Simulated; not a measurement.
# Sc2PN: Wannier-function calculation

Sc2PN (P4/mmm, 4 atoms in the cell), computed with maximally localised Wannier functions of r2SCAN bands, plane waves, PAW, no spin polarisation.

The structure was built on a prototype by a generator; it need not be a known phase. The geometry comes from this level: r2SCAN. It belongs to a series of runs on one base structure; here: anion s p. Figures and captions count atoms from 1; the log counts them from 0 in places.

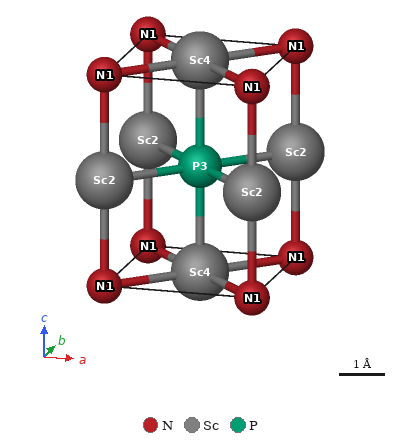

The input geometry (ball-and-stick view of the cell of the calculation, seen slightly off an axis; atoms are numbered from 1 in the order of the input). An atom can appear more than once, as a periodic image. Near neighbours in the periodic cell (some may lie outside the picture): N has 6 Sc at 2.47 to 2.49 Å; Sc has 2 N at 2.49 Å and 4 P at 2.47 Å; P has 6 Sc at 2.47 to 2.49 Å; Sc has 4 N at 2.47 Å and 2 P at 2.49 Å.

Input file
```yaml
crystal:
  lattice:
    - [3.4951560789, 0.0, 0.0]
    - [0.0, 3.4951560789, 0.0]
    - [0.0, 0.0, 4.9884601582]
  atoms:
    - { symbol: "N", position: [0.0, 0.0, 0.0] }
    - { symbol: Sc, position: [0.0, 0.0, 0.5] }
    - { symbol: P, position: [0.5, 0.5, 0.5] }
    - { symbol: Sc, position: [0.5, 0.5, 0.0] }
kpoints:
  mp_grid: { grid: [6, 6, 4] }
  band_path:
    path:
      - [[0.0, 0.0, 0.0], [-1.917950911023e-50, 0.5, -2.969761989949e-34], [0.5, 0.5, 4.384766232219e-33], [0.0, 0.0, 0.0], [-8.016787730587e-50, -1.430722876485e-50, 0.5], [-8.016787730587e-50, 0.5, 0.5], [0.5, 0.5, 0.5], [-8.016787730587e-50, -1.430722876485e-50, 0.5]]
      - [[-1.917950911023e-50, 0.5, -2.969761989949e-34], [-8.016787730587e-50, 0.5, 0.5]]
      - [[0.5, 0.5, 4.384766232219e-33], [0.5, 0.5, 0.5]]
    npoints: 10
hamiltonian:
  xc: r2scan
scf:
  occupations: { method: fermi_dirac, width: 0.02 }
  n_extra_bands: 6
output:
  forces: false
  stress: false
  eigenvalues: true
  wannier:
    kmesh: [6, 6, 4]
    projections:
      - { species: "N", l: s, shell: 2 }
      - { species: "N", l: p, shell: 2 }
      - { species: P, l: s, shell: 3 }
      - { species: P, l: p, shell: 3 }
    minimise: true
    write_hr: true
    conv_tol: 1.0e-08
    max_iter: 3000
```

File wannier.win
```
! dft wannier90 interface
! projections by site (counted from 0) and shell: 0 2S, 0 2P, 2 3S, 2 3P
! states of the run's bands (counted from 1): 9-10, combinations of 11-17
! their least projectability: 0.7409
num_bands = 8
num_wann  = 8
num_iter  = 2000
conv_tol = 1e-8
conv_window = 5
guiding_centres = true
write_hr = true

begin unit_cell_cart
Ang
             3.4951560789                      0.0                      0.0
                      0.0             3.4951560789                      0.0
                      0.0                      0.0             4.9884601582
end unit_cell_cart

begin atoms_frac
N                        0.0                      0.0                      0.0
Sc                       0.0                      0.0                      0.5
P                        0.5                      0.5                      0.5
Sc                       0.5                      0.5                      0.0
end atoms_frac

mp_grid = 6 6 4
```

Machine: 4 threads of Arm Neoverse V2, 24 GiB of memory available, shared host.

Launch command:
```bash
dft run input.yaml --threads 4 --pin off --max-ram 3686MiB --backend cpu --events-out ev --progress --plain --runs-dir out
```

What the program printed
```
scf.n_extra_bands = 6 over 16 filled bands (N_el = 32.0): the run solves 22 bands
Engine: dft, aarch64-unknown-linux-gnu
Pseudopotentials: kind: paw
Pseudopotential: N, paw, valence charge 5, recommended cutoff 500 eV (meta_gga), N.paw
Pseudopotential: Sc, paw, valence charge 11, recommended cutoff 500 eV (meta_gga), Sc.paw
Pseudopotential: P, paw, valence charge 5, recommended cutoff 500 eV (meta_gga), P.paw
Functional definition: r2SCAN
  parameter k0 = 0.174
  parameter k1 = 0.065
  parameter a1 = 4.9479
  exchange = r2scan_x(k0 = k0, k1 = k1, a1 = a1)
  correlation = r2scan_c
Crystal: 4 atoms, lattice volume = 60.940 Å³
Basis set: ecut = 500 eV, 1531 PW (Γ), exchange–correlation on 108×108×160 points (64 copies of the dense FFT grid, shifted against one another)
Bands: 22, of which v1, the nominal top of the filled ones, is band 16 counted from 1 (15 counted from 0)
Symmetry: 16 space group operations
Space group: P4/mmm (ITA 123), of the structure as read, at distance tolerance 3.9e-5 Å
k-points: 30 of 144
Non-local potential: N, projectors of the file, l = 0: 2, l = 1: 2, l = 2: 1
Non-local potential: Sc, projectors of the file, l = 0: 3, l = 1: 2, l = 2: 3, l = 3: 1
Non-local potential: P, projectors of the file, l = 0: 2, l = 1: 2, l = 2: 2
PAW form: soft (Blöchl's): semilocal exchange-correlation on the pseudo side does not see the compensation charge
PAW frozen core: N, regenerated for the run's functional (the file was generated under x = pbe(κ = 0.804, μ = 0.2195149727645171), c = pbe(β = 0.06672455060314922))
PAW frozen core: Sc, regenerated for the run's functional (the file was generated under x = pbe(κ = 0.804, μ = 0.2195149727645171), c = pbe(β = 0.06672455060314922))
PAW frozen core: P, regenerated for the run's functional (the file was generated under x = pbe(κ = 0.804, μ = 0.2195149727645171), c = pbe(β = 0.06672455060314922))
PAW one-centre angular grid: N, 302 points (default); XC on 160 Gauss nodes
PAW one-centre angular grid: Sc, 590 points (default); XC on 160 Gauss nodes
PAW one-centre angular grid: P, 302 points (default); XC on 160 Gauss nodes
Initial density: superposition of atomic densities (neutral atoms: chi_scale 0, normalization atom), corrected by the library's trained network
Initial wavefunctions: pseudopotential atomic-orbital guess
Functional: x = r2scan, c = r2scan; τ floored in thin density (d = 2e-4 eV/Å³)
SCF iter   1: F=—  HF=-5431.121030 eV  |F-HF|=—  |Δ(HF+E_count)|=         —  Δρ=1.42e-2  dr2=1.71e-1  dr2_τ=8.37e-2  ethr=1.77e-3  ⟨swp⟩=6.2  Hψ=3151  notcnv=0
preconditioner: auto → none  [insulator: Δε(μ)=0.109 eV  Ē_g=8.222 eV  σ=0.020 eV  W_gap=0.73  n_scr=14 (ndim 8)  ℏωp=19.0 eV  f_vac=0.000  D(μ)=0.53/eV (n_scr^D=0)  ε∞_Penn≈6.4]
SCF iter   2: F=—  HF=-5431.245622 eV  |F-HF|=—  |Δ(HF+E_count)|=   1.25e-1  Δρ=1.82e-2  dr2=2.50e-1  dr2_τ=2.86e-2  ethr=5.34e-4  ⟨swp⟩=3.0  Hψ=1501  notcnv=0  defer=48
SCF iter   3: F=—  HF=-5431.203950 eV  |F-HF|=—  |Δ(HF+E_count)|=   4.17e-2  Δρ=3.48e-3  dr2=4.42e-3  dr2_τ=7.59e-4  ethr=5.34e-4  ⟨swp⟩=2.0  Hψ=985  notcnv=0  defer=48
SCF iter   4: F=—  HF=-5431.204208 eV  |F-HF|=—  |Δ(HF+E_count)|=   2.58e-4  Δρ=1.77e-3  dr2=9.73e-4  dr2_τ=1.07e-4  ethr=1.38e-5  ⟨swp⟩=2.1  Hψ=1047  notcnv=0  defer=49
SCF iter   5: F=—  HF=-5431.204365 eV  |F-HF|=—  |Δ(HF+E_count)|=   1.57e-4  Δρ=3.99e-4  dr2=1.53e-4  dr2_τ=9.42e-6  ethr=3.04e-6  ⟨swp⟩=2.1  Hψ=908  notcnv=0  defer=49
SCF iter   6: F=—  HF=-5431.204340 eV  |F-HF|=—  |Δ(HF+E_count)|=   2.45e-5  Δρ=1.20e-4  dr2=5.63e-6  dr2_τ=6.30e-7  ethr=4.78e-7  ⟨swp⟩=2.1  Hψ=864  notcnv=0  defer=49
SCF iter   7: F=—  HF=-5431.204340 eV  |F-HF|=—  |Δ(HF+E_count)|=   8.73e-7  Δρ=3.79e-5  dr2=6.75e-7  dr2_τ=4.42e-8  ethr=1.76e-8  ⟨swp⟩=2.6  Hψ=1148  notcnv=0  defer=49
SCF iter   8: F=—  HF=-5431.204340 eV  |F-HF|=—  |Δ(HF+E_count)|=   2.12e-7  Δρ=1.21e-5  dr2=1.32e-7  dr2_τ=7.35e-9  ethr=3.13e-10  ⟨swp⟩=8.6  Hψ=2342  notcnv=0
SCF iter   9: F=-5431.204340 eV  HF=-5431.204340 eV  |F-HF|=7.38e-9  |Δ(HF+E_count)|=   1.72e-8  Δρ=3.31e-6  dr2=9.42e-9  dr2_τ=1.49e-10  ethr=3.13e-10  ⟨swp⟩=2.0  Hψ=1020  notcnv=0
SCF 1 converged in 9 iterations: F = -5431.204340 eV  dr2 = 9.42e-9
  greatest PAW one-centre occupation: 0.998 electrons in one spin orbital (limit 2), on the Sc atom at site 1 (counted from 0), in its partial waves of l = 1
```

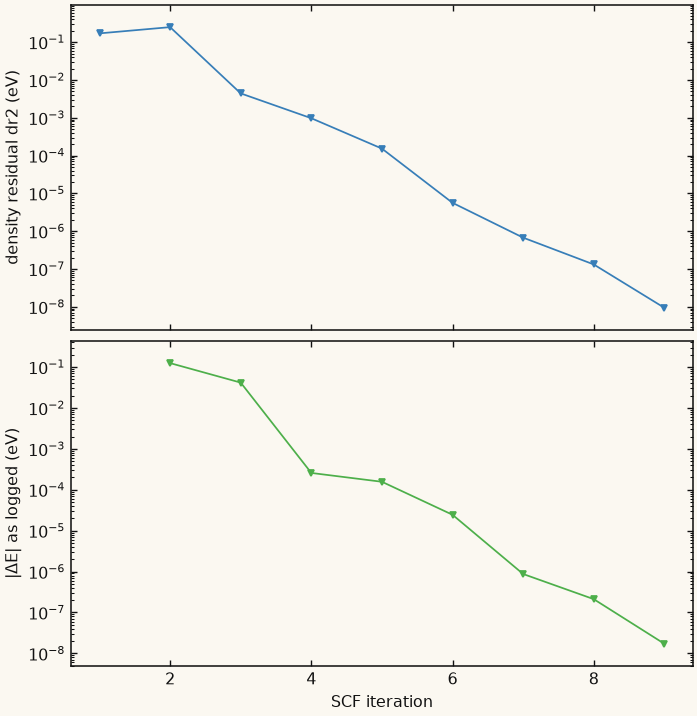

Convergence of the self-consistent field: density residual dr2 and size of the energy change against the SCF iteration. The residual falls almost steadily, with no more than small rises.

```
NSCF: frozen V_eff on 93 k-points
NSCF: frozen V_eff on 34 k-points
the Wannier pass solved 34 of the 144 points of its mesh, and has the states at the others by symmetry: states obtained by the crystal's operations at points that were solved too leave a residual of 3.02e-13 eV (read by the count's bands and the next), within 6.67e-6 eV
NSCF: frozen V_eff on 34 k-points
the Wannier pass solved 34 of the 144 points of its mesh, and has the states at the others by symmetry: states obtained by the crystal's operations at points that were solved too leave a residual of 2.72e-13 eV (read by the count's bands and the next), within 6.67e-6 eV
SCF converged after 9 iterations
Free energy (F): -5431.204340 eV
Harris-Foulkes:  -5431.204340 eV  (|F-HF|=7.38e-9)
Internal energy: -5431.203699 eV  (E = F + TS)
E sigma→0 (E₀):  -5431.204020 eV
Entropy (-TS):   -0.000640 eV (-0.160 meV/atom)
Fermi energy:    10.550072 eV
--- Per-component energies (eV) ---
  E_band       = -285.583241
  E_kinetic    = 725.773756
  E_local      = -1727.304621  (includes V_loc(G=0)·N_el)
  E_nonlocal   = 238.193760
  E_hartree    = 578.957856
  E_xc         = -323.236888
  E_vxc        = -439.408223  (∫ρ·V_xc dr)
  E_paw        = -2630.791000  (= ΣΔE_a)
  E_vpaw       = -267.362931  (= ΣTr[D̂ρ^β])
  E_aug_tail   = 0.000026  (compensation charges beyond the density's cutoff)
  E_vtau       = 26.610389  (kinetic-family band-sum trace: ∫τ·v_τ [+ j·A + Jᵃ·Aᵃ] dr)
  E_ewald      = -2292.199197
  E_core_change = -0.597391  (= ΣΔE_core)
  E_smearing   = -0.000640  (= −TS)
  E_closure    = 0.000000  (closes the sum)
  Σ components = -5431.204340   (vs F -5431.204340, Δ=0.00e0)
--- Band table (eV; the first three rows and the last of 30) ---
  k-point 0: bands = ["-40.6251", "-40.1592", "-18.3953", "-18.1516", "-18.1516", "-17.8412", "-17.8412", "-17.7671", "-3.0941", "-0.8187", "7.0579", "9.6783", "9.6783", "10.1045", "10.9362", "11.2013", "11.2013", "12.3779", "12.3779", "12.6003", "12.6597", "12.6980"]
  k-point 1: bands = ["-40.6247", "-40.1596", "-18.3916", "-18.1488", "-18.1488", "-17.8440", "-17.8440", "-17.7810", "-2.9523", "-0.7798", "6.8467", "9.2404", "9.6870", "9.6870", "10.2563", "10.5718", "10.5718", "12.3235", "12.7086", "13.3456", "13.3456", "14.0178"]
  k-point 2: bands = ["-40.6243", "-40.1599", "-18.3876", "-18.1460", "-18.1460", "-17.8468", "-17.8468", "-17.7949", "-2.7978", "-0.7519", "6.7825", "8.1064", "9.7417", "9.7417", "10.1534", "10.1534", "10.4532", "12.0080", "12.7621", "14.1239", "14.2899", "14.2899"]
  k-point 29: bands = ["-40.6078", "-40.1380", "-18.3648", "-18.2398", "-18.2398", "-17.9795", "-17.9795", "-17.7672", "-2.3627", "0.5687", "7.3414", "7.3414", "7.7122", "8.0370", "8.0370", "8.5064", "13.1925", "13.1925", "14.0192", "14.0192", "14.6582", "14.8873"]
Wannier search: line search 1 of at most 3000: gauge-dependent spread (as the search counts it) 4.3375809 Å², largest recent change 3.2e-1 Å² and fall left 1.3e-3 Å² against conv_tol 1.0e-8 Å², 0 stops escaped
Wannier search: line search 100 of at most 3000: gauge-dependent spread (as the search counts it) 2.5308963 Å², largest recent change 3.1e-8 Å² and fall left 1.9e-9 Å² against conv_tol 1.0e-8 Å², 1 stop escaped
WARN: [file] 72 periodic images of 72 elements of H(R) lie 4.88e-4 to 1.95e-3 Å beyond their element's nearest image, near the 9.77e-4 Å window within which an element is shared among its images; whether they share it moves the interpolated H(k) by 8.6e-3 eV (Frobenius norm, root mean square over the Brillouin zone); at the model's own mesh points H(k) does not change
```

File wannier.spreads.toml
```
omega_i_ang2 = 12.742118432463343
omega_d_ang2 = 0.0018707173860831124
omega_od_ang2 = 2.5290255291354513
omega_total_ang2 = 15.273014678984877
least_projectability = 0.740927400460338
b_vectors_match_mmn = true
n_iter = 103
converged = true
rejected_fitted_steps = 0

[[wannier]]
r = [0.2774621180054726, 0.2810484981743416, -0.1534700031665515]
spread = 1.5393761972174531

[[wannier]]
r = [0.10008231234299346, -0.3916739888872275, -0.12391056309139135]
spread = 1.540693286429456

[[wannier]]
r = [-0.39297665993427394, 0.09563956317461413, -0.12322004386167851]
spread = 1.5407501099572933

[[wannier]]
r = [0.01364897602398981, 0.013279758628084124, 0.40922397817079315]
spread = 1.6824032995373612

[[wannier]]
r = [1.3549700055021854, 1.3557101349372636, 2.264734163652901]
spread = 2.2233694689120256

[[wannier]]
r = [2.3077053221934385, 1.6147194253290869, 2.3334720147228065]
spread = 2.2444512262716447

[[wannier]]
r = [1.6156420976431825, 2.307943193757064, 2.3335775238644323]
spread = 2.244501750266952

[[wannier]]
r = [1.718907531197896, 1.7189055475264359, 3.064019883198017]
spread = 2.257469340392589

[[curvature_check]]
after_line_search = 10
omega_tilde_before_ang2 = 4.329219253330775
krylov_steps = 44
lowest_ritz_value_ang2 = -1.7086307081890464
residual_ang2 = 6.016411804687702e-10
settled = true
first_negative_step = 3
curvature_along_ang2 = -2.1245637481624158
angle_rad = 1.1886631111185033
omega_tilde_after_ang2 = 3.0686739200981847
outcome = "escaped"

[[curvature_check]]
after_line_search = 103
omega_tilde_before_ang2 = 2.5308962465215346
krylov_steps = 42
lowest_ritz_value_ang2 = 0.0004886548758657517
residual_ang2 = 3.2696079002374455e-12
settled = true
outcome = "no-negative-curvature"
```

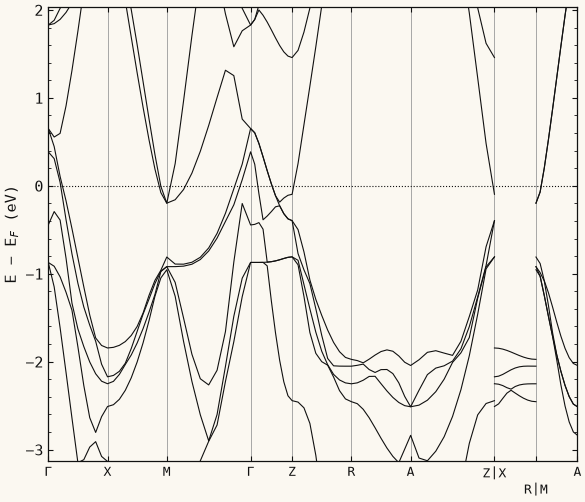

Band structure along Γ–X–M–Γ–Z–R–A–Z|X–R|M–A, with energies from the Fermi level. Bands cross the Fermi level: a metal at this level of theory.

Key numbers

| quantity | value |
| --- | --- |
| outcome | converged |
| space group (tolerance 0.01 Å) | P4/mmm (123) |
| electrons treated | 32 |
| free energy | −5431.2043 eV |
| total spread of the Wannier functions | 15.273 Å² |
| Fermi energy | 10.550 eV |
| band gap | none (metallic) |
| wall time | 5.8 s (CPU time 22 s) |
| peak memory | 0.47 GiB |
